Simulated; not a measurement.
# AgS: one candidate of a structure search

The task: take a trial cell of AgS to zero force and stress.

Program: an electronic-structure code. Level of theory: DFT PBE, scalar-relativistic, plane waves, PAW. These are calculated values, not measurements.

**1. The starting structure**

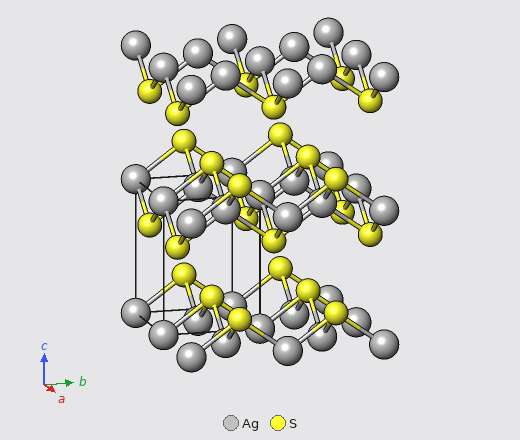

The starting structure, seen slightly off an axis (silver light grey, sulfur yellow). 2×2×2 cells are drawn. Atoms on the faces are drawn again on the opposite ones.

Coordinates:

```cif
data_structure
_symmetry_space_group_name_H-M 'P 1'
_symmetry_Int_Tables_number 1
_cell_length_a 3.9674
_cell_length_b 3.9674
_cell_length_c 5.4354
_cell_angle_alpha 90.000
_cell_angle_beta 90.000
_cell_angle_gamma 90.000
_cell_volume 85.55
loop_
_atom_site_label
_atom_site_type_symbol
_atom_site_fract_x
_atom_site_fract_y
_atom_site_fract_z
_atom_site_occupancy
Ag1 Ag 0.00000 0.00000 0.00000 1
Ag2 Ag 0.50000 0.50000 0.00000 1
S1 S 0.00000 0.50000 0.26020 1
S2 S 0.50000 0.00000 0.73980 1
```

The cell is invented: species swapped into a database cell of FeS (P4/nmm, No. 129), with Ag on the Fe sites. The dimensions are guesses.

**2. A first look at the guess**

Input file input.yaml:

```yaml
crystal:
  lattice:
    - [3.9673865, 0.0, 0.0]
    - [0.0, 3.9673865, 0.0]
    - [0.0, 0.0, 5.43543303]
  atoms:
    - { symbol: Ag, position: [0.0, 0.0, 0.0] }
    - { symbol: Ag, position: [0.5, 0.5, 0.0] }
    - { symbol: S, position: [0.0, 0.5, 0.26019999] }
    - { symbol: S, position: [0.5, 0.0, 0.73980001] }
basis:
  ecutwfc: 420
kpoints:
  mp_grid: { grid: [4, 4, 4] }
hamiltonian:
  xc: pbe
scf:
  occupations: { method: gaussian, width: 0.1 }
  lower_state_search: "off"
output:
  forces: true
  stress: true
  eigenvalues: true
```

The run is started by

```sh
dft run input.yaml --threads 1 --pin off --max-ram 2048MiB --backend cpu --events-out ev --progress --plain --runs-dir out
```

Log, cut to the lines that bear on the results:

```text
[...]
SCF converged after 7 iterations
Free energy (F): -16983.652667 eV
[...]
E sigma→0 (E₀):  -16983.638791 eV
Entropy (-TS):   -0.027752 eV (-6.938 meV/atom)
Fermi energy:    8.560783 eV
[...]
--- Forces (eV/Å), atoms counted from 1 ---
  atom   1  Ag     0.00000000     0.00000000     0.00000000
  atom   2  Ag     0.00000000     0.00000000    -0.00000000
  atom   3  S      0.00000000     0.00000000     1.48706761
  atom   4  S      0.00000000     0.00000000    -1.48706761
[...]
--- Stress (GPa, compression-positive) ---
       12.566513       0.000000       0.000000
        0.000000      12.566513       0.000000
        0.000000       0.000000       7.692412
  P = ⅓ Tr σ = 10.9418 GPa (109.418 kbar)
--- Band table (eV; the first three rows and the last of 18) ---
[...]
```

Wall time 2.9 s (1 thread of Arm Neoverse V1, shared host); peak memory 0.33 GiB.

From the probe: pressure 10.9 GPa, largest force 1.49 eV/Å, gap on this mesh none (metal). A cheap, loose relaxation comes first.

**3. Rough relaxation on the coarse mesh**

input.yaml, as its differences from that of step 2:

```diff
@@ -23 +23,6 @@
   eigenvalues: true
+relax:
+  adjacent_minimum: "off"
+  f_tol: 0.04
+  max_steps: 70
+  cell: { stress_tol: 0.4 }
```

The run is started by

```sh
dft run input.yaml --threads 1 --pin off --max-ram 2048MiB --backend cpu --events-out ev --progress --plain --runs-dir out
```

Log:

```text
Warning: RAYON_NUM_THREADS=1 ignored (pool sized by the plan → 1); use --threads N
Engine: dft, aarch64-unknown-linux-gnu
Pseudopotentials: kind: paw
Pseudopotential: Ag, paw, valence charge 19, recommended cutoff 420 eV (normal), Ag.paw
Pseudopotential: S, paw, valence charge 6, recommended cutoff 420 eV (normal), S.paw
Functional definition: PBE
  parameter kappa = 0.804
  parameter beta = 0.06672455060314922
  exchange = pbe_x(kappa = kappa, mu = beta*pi^2/3)
  correlation = pbe_c(beta = beta)
Crystal: 4 atoms, lattice volume = 85.555 Å³
Basis set: ecut = 420 eV, 1651 PW (Γ), exchange–correlation on 54×54×80 points (8 copies of the dense FFT grid, shifted against one another)
Bands: 30, of which v1, the nominal top of the filled ones, is band 25 counted from 1 (24 counted from 0)
Symmetry: 16 space group operations
Space group: P4/nmm (ITA 129), of the structure as read, at distance tolerance 4.4e-5 Å
k-points: 18 of 64
Non-local potential: Ag, projectors of the file, l = 0: 3, l = 1: 2, l = 2: 2, l = 3: 1
Non-local potential: S, projectors of the file, l = 0: 2, l = 1: 2, l = 2: 2
PAW form: soft (Blöchl's): semilocal exchange-correlation on the pseudo side does not see the compensation charge
PAW one-centre angular grid: Ag, 590 points (default); XC on 64 Gauss nodes
PAW one-centre angular grid: S, 110 points (default); XC on 64 Gauss nodes
Initial density: superposition of atomic densities (neutral atoms: chi_scale 0, normalization atom), corrected by the library's trained network
Initial wavefunctions: pseudopotential atomic-orbital guess
Functional: x = pbe(κ = 0.804, μ = 0.2195149727645171), c = pbe(β = 0.06672455060314922)
SCF iter   1: F=—  HF=-16983.656533 eV  |F-HF|=—  |Δ(HF+E_count)|=         —  Δρ=4.47e-3  dr2=2.23e-2  ethr=1.77e-3  ⟨swp⟩=5.7  Hψ=2258  notcnv=0
preconditioner: auto → LDOS  [metal: Δε(μ)=0.019 eV  Ē_g=9.616 eV  σ=0.100 eV  W_gap=0.11  n_scr=20 (ndim 8)  ℏωp=23.4 eV  f_vac=0.133  D(μ)=5.40/eV (n_scr^D=56)  β→1.0]
SCF iter   2: F=—  HF=-16983.654291 eV  |F-HF|=—  |Δ(HF+E_count)|=   2.24e-3  Δρ=2.19e-3  dr2=7.06e-3  ethr=4.47e-5  ⟨swp⟩=2.7  Hψ=983  notcnv=0
SCF iter   3: F=—  HF=-16983.653559 eV  |F-HF|=—  |Δ(HF+E_count)|=   7.33e-4  Δρ=1.71e-3  dr2=3.56e-3  ethr=1.41e-5  ⟨swp⟩=2.1  Hψ=688  notcnv=0
SCF iter   4: F=—  HF=-16983.652807 eV  |F-HF|=—  |Δ(HF+E_count)|=   7.52e-4  Δρ=4.07e-4  dr2=3.70e-4  ethr=7.11e-6  ⟨swp⟩=2.0  Hψ=790  notcnv=0
SCF iter   5: F=—  HF=-16983.652718 eV  |F-HF|=—  |Δ(HF+E_count)|=   8.89e-5  Δρ=1.95e-4  dr2=3.59e-5  ethr=7.40e-7  ⟨swp⟩=2.0  Hψ=813  notcnv=0
SCF iter   6: F=—  HF=-16983.652667 eV  |F-HF|=—  |Δ(HF+E_count)|=   5.12e-5  Δρ=3.83e-5  dr2=2.45e-6  ethr=7.18e-8  ⟨swp⟩=2.0  Hψ=841  notcnv=0
SCF iter   7: F=-16983.652667 eV  HF=-16983.652667 eV  |F-HF|=6.00e-8  |Δ(HF+E_count)|=   2.53e-8  Δρ=8.08e-6  dr2=5.50e-8  ethr=2.00e-10  ⟨swp⟩=4.8  Hψ=2552  notcnv=0
SCF 1 converged in 7 iterations: F = -16983.652667 eV  dr2 = 5.50e-8
relax step   1: F+E_penalty+E_count = -16983.65266672 eV  Δ(F+E_penalty+E_count) = +0.000e0 eV  max|allowed force component| = 1.487e0 eV/Å  Δτ_max = 0.0000 Å  P = +10.942 GPa  Ω = 85.555 Å³  (7 SCF iters, dr2 threshold 1.00e-7 eV, accepted)
Crystal: 4 atoms, lattice volume = 93.792 Å³
Basis set: ecut = 420 eV, 1819 PW (Γ), exchange–correlation on 54×54×80 points (8 copies of the dense FFT grid, shifted against one another)
Initial density: handed on by an earlier stage of this run
Initial wavefunctions: those handed on with the density
iter 1 solved again at ethr=1.83e-4 eV; its pass at ethr=3.10e-3 eV (dr2=9.14e-2 eV) is discarded
SCF iter   1: F=—  HF=-16984.063960 eV  |F-HF|=—  |Δ(HF+E_count)|=         —  Δρ=8.80e-3  dr2=9.29e-2  ethr=1.83e-4  ⟨swp⟩=1.0  Hψ=2994  notcnv=0
preconditioner: auto → LDOS  [metal: Δε(μ)=0.045 eV  Ē_g=9.079 eV  σ=0.100 eV  W_gap=0.25  n_scr=28 (ndim 8)  ℏωp=22.4 eV  f_vac=0.149  D(μ)=5.20/eV (n_scr^D=48)  β→1.0]
SCF iter   2: F=—  HF=-16984.049378 eV  |F-HF|=—  |Δ(HF+E_count)|=   1.46e-2  Δρ=3.91e-3  dr2=3.18e-2  ethr=1.83e-4  ⟨swp⟩=2.0  Hψ=851  notcnv=0
SCF iter   3: F=—  HF=-16984.045699 eV  |F-HF|=—  |Δ(HF+E_count)|=   3.68e-3  Δρ=3.73e-3  dr2=1.68e-2  ethr=6.36e-5  ⟨swp⟩=2.0  Hψ=825  notcnv=0
SCF iter   4: F=—  HF=-16984.041945 eV  |F-HF|=—  |Δ(HF+E_count)|=   3.75e-3  Δρ=7.31e-4  dr2=1.35e-3  ethr=3.36e-5  ⟨swp⟩=2.2  Hψ=825  notcnv=0
SCF iter   5: F=—  HF=-16984.041651 eV  |F-HF|=—  |Δ(HF+E_count)|=   2.94e-4  Δρ=2.24e-4  dr2=4.05e-5  ethr=2.71e-6  ⟨swp⟩=1.9  Hψ=683  notcnv=0
SCF iter   6: F=—  HF=-16984.041593 eV  |F-HF|=—  |Δ(HF+E_count)|=   5.81e-5  Δρ=3.17e-5  dr2=1.16e-6  ethr=8.10e-8  ⟨swp⟩=2.0  Hψ=843  notcnv=0
SCF iter   7: F=-16984.041594 eV  HF=-16984.041594 eV  |F-HF|=3.50e-8  |Δ(HF+E_count)|=   9.02e-7  Δρ=1.05e-5  dr2=8.65e-8  ethr=8.00e-10  ⟨swp⟩=6.4  Hψ=2309  notcnv=0
SCF 2 converged in 7 iterations: F = -16984.041594 eV  dr2 = 8.65e-8
relax step   2: F+E_penalty+E_count = -16984.04159362 eV  Δ(F+E_penalty+E_count) = -3.889e-1 eV  max|allowed force component| = 8.754e-2 eV/Å  Δτ_max = 0.0194 Å  P = +1.541 GPa  Ω = 93.792 Å³  energy of the carried Pulay correction = -1.799e-3 eV  (7 SCF iters, dr2 threshold 4.00e-7 eV, accepted)
Crystal: 4 atoms, lattice volume = 97.155 Å³
Basis set: ecut = 420 eV, 1873 PW (Γ), exchange–correlation on 54×54×80 points (8 copies of the dense FFT grid, shifted against one another)
iter 1 solved again at ethr=1.34e-5 eV; its pass at ethr=3.10e-3 eV (dr2=6.72e-3 eV) is discarded
SCF iter   1: F=—  HF=-16984.077573 eV  |F-HF|=—  |Δ(HF+E_count)|=         —  Δρ=3.06e-3  dr2=6.72e-3  ethr=1.34e-5  ⟨swp⟩=2.1  Hψ=2720  notcnv=0
preconditioner: auto → LDOS  [metal: Δε(μ)=0.009 eV  Ē_g=8.883 eV  σ=0.100 eV  W_gap=0.05  n_scr=28 (ndim 8)  ℏωp=22.0 eV  f_vac=0.167  D(μ)=5.57/eV (n_scr^D=56)  β→1.0]
SCF iter   2: F=—  HF=-16984.076748 eV  |F-HF|=—  |Δ(HF+E_count)|=   8.25e-4  Δρ=1.58e-3  dr2=3.25e-3  ethr=1.34e-5  ⟨swp⟩=2.0  Hψ=847  notcnv=0
SCF iter   3: F=—  HF=-16984.075880 eV  |F-HF|=—  |Δ(HF+E_count)|=   8.68e-4  Δρ=5.15e-4  dr2=3.34e-4  ethr=6.50e-6  ⟨swp⟩=2.0  Hψ=839  notcnv=0
SCF iter   4: F=—  HF=-16984.075807 eV  |F-HF|=—  |Δ(HF+E_count)|=   7.31e-5  Δρ=2.36e-4  dr2=1.16e-4  ethr=6.69e-7  ⟨swp⟩=2.1  Hψ=864  notcnv=0
SCF iter   5: F=—  HF=-16984.075787 eV  |F-HF|=—  |Δ(HF+E_count)|=   2.01e-5  Δρ=1.34e-4  dr2=2.31e-5  ethr=2.33e-7  ⟨swp⟩=1.7  Hψ=576  notcnv=0
SCF iter   6: F=—  HF=-16984.075782 eV  |F-HF|=—  |Δ(HF+E_count)|=   4.52e-6  Δρ=2.26e-5  dr2=5.12e-7  ethr=4.63e-8  ⟨swp⟩=2.0  Hψ=742  notcnv=0
SCF iter   7: F=-16984.075782 eV  HF=-16984.075782 eV  |F-HF|=4.35e-9  |Δ(HF+E_count)|=   1.15e-7  Δρ=6.18e-6  dr2=4.24e-8  ethr=8.00e-10  ⟨swp⟩=5.0  Hψ=2161  notcnv=0
SCF 3 converged in 7 iterations: F = -16984.075782 eV  dr2 = 4.24e-8
relax step   3: F+E_penalty+E_count = -16984.07578229 eV  Δ(F+E_penalty+E_count) = -3.419e-2 eV  max|allowed force component| = 7.951e-2 eV/Å  Δτ_max = 0.0341 Å  P = +0.072 GPa  Ω = 97.155 Å³  energy of the carried Pulay correction = -2.486e-3 eV  (7 SCF iters, dr2 threshold 4.00e-7 eV, accepted)
[... 11 lines left out ...]
relax step   4: F+E_penalty+E_count = -16984.09853426 eV  Δ(F+E_penalty+E_count) = -2.275e-2 eV  max|allowed force component| = 1.484e-1 eV/Å  Δτ_max = 0.0471 Å  P = -0.684 GPa  Ω = 99.592 Å³  energy of the carried Pulay correction = -2.970e-3 eV  (6 SCF iters, dr2 threshold 4.00e-7 eV, accepted)
[... 11 lines left out ...]
relax step   5: F+E_penalty+E_count = -16984.09720262 eV  Δ(F+E_penalty+E_count) = +1.332e-3 eV  max|allowed force component| = 5.125e-3 eV/Å  Δτ_max = 0.0516 Å  P = -0.987 GPa  Ω = 100.518 Å³  energy of the carried Pulay correction = -3.150e-3 eV  (6 SCF iters, dr2 threshold 4.00e-7 eV, rejected (line search))
[... 12 lines left out ...]
relax step   6: F+E_penalty+E_count = -16984.10733289 eV  Δ(F+E_penalty+E_count) = -8.799e-3 eV  max|allowed force component| = 4.396e-2 eV/Å  Δτ_max = 0.0121 Å  P = -0.328 GPa  Ω = 98.822 Å³  energy of the carried Pulay correction = -2.818e-3 eV  (7 SCF iters, accepted)
[... 10 lines left out ...]
relax step   7: F+E_penalty+E_count = -16984.11248778 eV  Δ(F+E_penalty+E_count) = -5.155e-3 eV  max|allowed force component| = 3.707e-2 eV/Å  Δτ_max = 0.0076 Å  P = -0.070 GPa  Ω = 97.022 Å³  energy of the carried Pulay correction = -2.460e-3 eV  (5 SCF iters, dr2 threshold 4.00e-7 eV, accepted)
[... 12 lines left out ...]
relax step   8: F+E_penalty+E_count = -16984.11551606 eV  Δ(F+E_penalty+E_count) = -3.028e-3 eV  max|allowed force component| = 4.291e-2 eV/Å  Δτ_max = 0.0298 Å  P = +0.050 GPa  Ω = 94.609 Å³  energy of the carried Pulay correction = -1.968e-3 eV  (7 SCF iters, accepted)
[... 10 lines left out ...]
relax step   9: F+E_penalty+E_count = -16984.11613329 eV  Δ(F+E_penalty+E_count) = -6.172e-4 eV  max|allowed force component| = 4.868e-3 eV/Å  Δτ_max = 0.0137 Å  P = -0.010 GPa  Ω = 94.131 Å³  energy of the carried Pulay correction = -1.869e-3 eV  (5 SCF iters, dr2 threshold 1.15e-7 eV, accepted)
Basis set: ecut = 420 eV, 1833 PW (Γ), exchange–correlation on 60×60×72 points (8 copies of the dense FFT grid, shifted against one another)
Initial wavefunctions: pseudopotential atomic-orbital guess (no wavefunctions were taken with the density)
iter 1 solved again at ethr=1.58e-7 eV; its pass at ethr=3.10e-3 eV (dr2=7.90e-5 eV) is discarded
SCF iter   1: F=—  HF=-16984.119691 eV  |F-HF|=—  |Δ(HF+E_count)|=         —  Δρ=4.87e-4  dr2=1.20e-5  ethr=1.58e-7  ⟨swp⟩=3.1  Hψ=3438  notcnv=0
preconditioner: auto → LDOS  [metal: Δε(μ)=0.089 eV  Ē_g=8.804 eV  σ=0.100 eV  W_gap=0.41  n_scr=26 (ndim 8)  ℏωp=22.3 eV  f_vac=0.121  D(μ)=3.24/eV (n_scr^D=26)  β→1.0]
SCF iter   2: F=—  HF=-16984.120900 eV  |F-HF|=—  |Δ(HF+E_count)|=   1.21e-3  Δρ=7.63e-5  dr2=4.00e-6  ethr=2.41e-8  ⟨swp⟩=2.0  Hψ=953  notcnv=0
SCF iter   3: F=—  HF=-16984.120888 eV  |F-HF|=—  |Δ(HF+E_count)|=   1.17e-5  Δρ=2.91e-5  dr2=5.95e-7  ethr=8.01e-9  ⟨swp⟩=2.0  Hψ=989  notcnv=0
SCF iter   4: F=—  HF=-16984.120888 eV  |F-HF|=—  |Δ(HF+E_count)|=   1.18e-7  Δρ=4.81e-6  dr2=3.27e-8  ethr=1.19e-9  ⟨swp⟩=2.9  Hψ=1017  notcnv=0
SCF iter   5: F=—  HF=-16984.120888 eV  |F-HF|=—  |Δ(HF+E_count)|=   1.07e-9  Δρ=2.85e-6  dr2=1.31e-8  ethr=6.54e-11  ⟨swp⟩=2.4  Hψ=849  notcnv=0
SCF iter   6: F=-16984.120888 eV  HF=-16984.120888 eV  |F-HF|=2.33e-10  |Δ(HF+E_count)|=   2.85e-9  Δρ=5.51e-7  dr2=3.31e-10  ethr=5.12e-12  ⟨swp⟩=3.0  Hψ=1959  notcnv=0
SCF 10 converged in 6 iterations: F = -16984.120888 eV  dr2 = 3.31e-10
relax step  10: F+E_penalty+E_count = -16984.12088794 eV  Δ(F+E_penalty+E_count) = -4.755e-3 eV  max|allowed force component| = 4.077e-3 eV/Å  Δτ_max = 0.0000 Å  P = +0.094 GPa  Ω = 94.131 Å³  stress off target by 1.47e-1 GPa  SCF on the basis re-selected at this cell (its energy is not comparable with the rows above)  (6 SCF iters)
basis re-selected at this cell: Δ(F+E_penalty+E_count) = -4.755e-3 eV, ΔP = +0.104 GPa vs the last step (what re-selecting the basis moved, of the pressure what is left beyond the Pulay correction that the steps carried, after the strain that the cell walked since its last selection, with what the two solves' SCF thresholds leave and, on support functions, any second-order correction that the steps lacked; it is no measure of the basis error at this ecutwfc). The dense FFT grid was sized anew with the basis: this SCF ran on 30×30×36 points, the steps before it on 27×27×40, so part of this shift can come from that change (see relax.cell in the input reference). This SCF's stress stands 1.47e-1 GPa from its target on what of the cell is left free (relax.cell.stress_tol is 4.00e-1 GPa) and its largest allowed force component is 4.08e-3 eV/Å (relax.f_tol is 4.00e-2 eV/Å): within both
SCF converged after 6 iterations
Free energy (F): -16984.120888 eV
Harris-Foulkes:  -16984.120888 eV  (|F-HF|=2.33e-10)
Internal energy: -16984.104694 eV  (E = F + TS)
E sigma→0 (E₀):  -16984.112791 eV
Entropy (-TS):   -0.016194 eV (-4.048 meV/atom)
Fermi energy:    7.129777 eV
--- Per-component energies (eV) ---
  E_band       = -813.471011
  E_kinetic    = 1261.664184
  E_local      = -7601.606717  (includes V_loc(G=0)·N_el)
  E_nonlocal   = 218.729339
  E_hartree    = 3389.593114
  E_xc         = -560.146012
  E_vxc        = -639.526167  (∫ρ·V_xc dr)
  E_paw        = -9004.252453  (= ΣΔE_a)
  E_vpaw       = -831.919863  (= ΣTr[D̂ρ^β])
  E_aug_tail   = 0.000627  (compensation charges beyond the density's cutoff)
  E_ewald      = -4688.086774
  E_smearing   = -0.016194  (= −TS)
  E_closure    = -0.000000  (closes the sum)
  Σ components = -16984.120888   (vs F -16984.120888, Δ=0.00e0)
--- Forces (eV/Å), atoms counted from 1 ---
  atom   1  Ag     0.00000000     0.00000000     0.00000000
  atom   2  Ag     0.00000000     0.00000000     0.00000000
  atom   3  S      0.00000000     0.00000000     0.00407717
  atom   4  S     -0.00000000     0.00000000    -0.00407717
  max |Σ_I F_I| component: 8.67e-19 eV/Å
--- Stress (GPa, compression-positive) ---
        0.147021       0.000000       0.000000
        0.000000       0.147021       0.000000
        0.000000       0.000000      -0.012297
  P = ⅓ Tr σ = 0.0939 GPa (0.939 kbar)
--- Band table (eV; the first three rows and the last of 18) ---
  k-point 0: bands = ["-84.2150", "-84.2111", "-47.7413", "-47.7413", "-47.7078", "-47.7078", "-47.6417", "-47.6354", "-5.5892", "-4.8355", "2.0990", "2.2187", "2.2187", "2.4148", "2.6142", "2.9732", "2.9732", "3.8502", "3.8502", "4.4948", "5.3041", "5.3041", "5.5922", "7.6627", "7.6627", "7.7818", "9.2988", "10.9423", "11.3860", "14.5395"]
  k-point 1: bands = ["-84.2150", "-84.2111", "-47.7413", "-47.7413", "-47.7078", "-47.7078", "-47.6417", "-47.6354", "-5.4817", "-4.9245", "2.0576", "2.1438", "2.1438", "2.4173", "2.5143", "3.0108", "3.0108", "3.8496", "3.8879", "4.4948", "5.3819", "5.4796", "5.4796", "7.4620", "7.5263", "7.5263", "10.3533", "11.2108", "11.8549", "14.1418"]
  k-point 2: bands = ["-84.2150", "-84.2111", "-47.7413", "-47.7413", "-47.7078", "-47.7078", "-47.6417", "-47.6354", "-5.3013", "-5.0866", "2.0145", "2.0787", "2.0787", "2.4198", "2.4222", "3.0384", "3.0384", "3.8498", "3.9254", "4.4948", "5.1896", "5.6879", "5.6879", "7.3169", "7.3530", "7.3530", "11.5480", "11.7202", "12.1197", "12.9919"]
  k-point 17: bands = ["-84.2130", "-84.2130", "-47.7450", "-47.7450", "-47.7048", "-47.7048", "-47.6385", "-47.6385", "-4.9061", "-4.9061", "1.8394", "1.8394", "2.5094", "2.5094", "3.5245", "3.5245", "3.6551", "3.6551", "3.7585", "3.7585", "4.7829", "4.7829", "5.2552", "5.2552", "5.5014", "5.5014", "13.7045", "13.7045", "13.8645", "13.8645"]
--- Relaxed structure (9 steps of the walk, 8 accepted, 1 SCFs on fresh bases) ---
  F+E_penalty+E_count = -16984.12088794 eV   max|allowed force component| = 4.077e-3 eV/Å   (the final SCF, on the basis selected at the relaxed cell)
  cell:  # Å, volume = 94.1313 Å³
    - [4.388793020133405, -1.0837870489945595e-33, 0.0]
    - [-1.0837870489945595e-33, 4.388793020133405, 0.0]
    - [0.0, 0.0, 4.887018344190743]
  atoms:
    - { symbol: Ag, position: [-8.400395533561829e-35, 5.29765350381227e-36, 4.787263865828937e-19] }
    - { symbol: Ag, position: [0.5, 0.5, 4.787263865828939e-19] }
    - { symbol: S, position: [8.096995243410613e-35, 0.5, 0.25601564688139505] }
    - { symbol: S, position: [0.5, -3.8517614960603596e-36, 0.743984353118605] }
```

Wall time 32 s (1 thread of Arm Neoverse V1, shared host); peak memory 0.36 GiB.

Step by step:

| step | energy from step 1 (eV/cell) | largest force component (eV/Å) | pressure (GPa) | volume (Å³) |
| --- | --- | --- | --- | --- |
| 1 | 0.0000 | 1.4871 | 10.94 | 85.55 |
| 2 | -0.3889 | 0.0875 | 1.54 | 93.79 |
| 3 | -0.4231 | 0.0795 | 0.07 | 97.15 |
| 4 | -0.4459 | 0.1484 | -0.68 | 99.59 |
| 5 | -0.4445 | 0.0051 | -0.99 | 100.52 |
| 6 | -0.4547 | 0.0440 | -0.33 | 98.82 |
| 7 | -0.4598 | 0.0371 | -0.07 | 97.02 |
| 8 | -0.4628 | 0.0429 | 0.05 | 94.61 |
| 9 | -0.4635 | 0.0049 | -0.01 | 94.13 |
| 10 | -0.4682 | 0.0041 | 0.09 | 94.13 |

Step 1 is the start. Step 10 repeats the geometry before it on a plane-wave basis chosen anew for that cell, so its energy need not be comparable with the rows above. Step 5 was tried and not accepted.

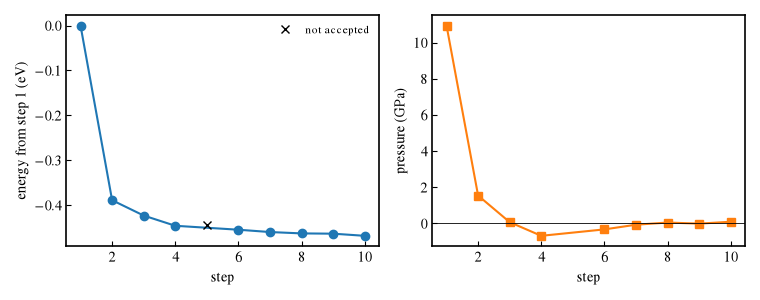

Energy and pressure along the relaxation.

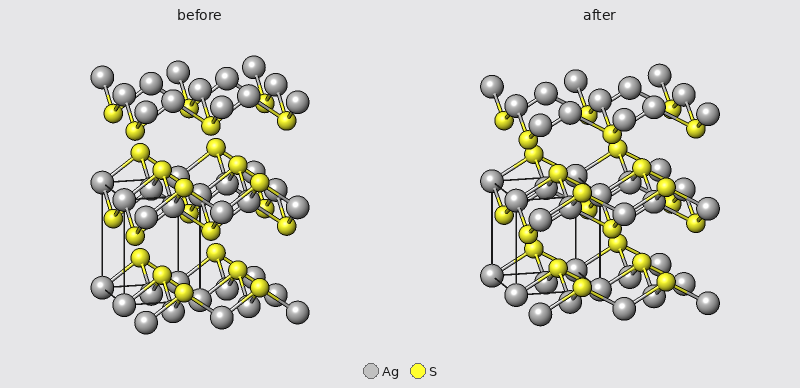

The structure before (left) and after (right) the relaxation, drawn at the same scale.

|  | before | after | change |
| --- | --- | --- | --- |
| a (Å) | 3.967 | 4.389 | +10.6 % |
| b (Å) | 3.967 | 4.389 | +10.6 % |
| c (Å) | 5.435 | 4.887 | -10.1 % |
| volume (Å³/atom) | 21.39 | 23.53 | +10.0 % |
| shortest distance (Å) | 2.436 | 2.526 | +3.7 % |
| space group (0.01 Å) | P4/nmm | P4/nmm | same |

The end holds layers, chains or molecules that no bond joins, and this functional has no dispersion term, so the space between them comes out too large.

The run keeps the 16 symmetry operations of the start, so it could not have lowered the symmetry.

[end of part 1 of 2]
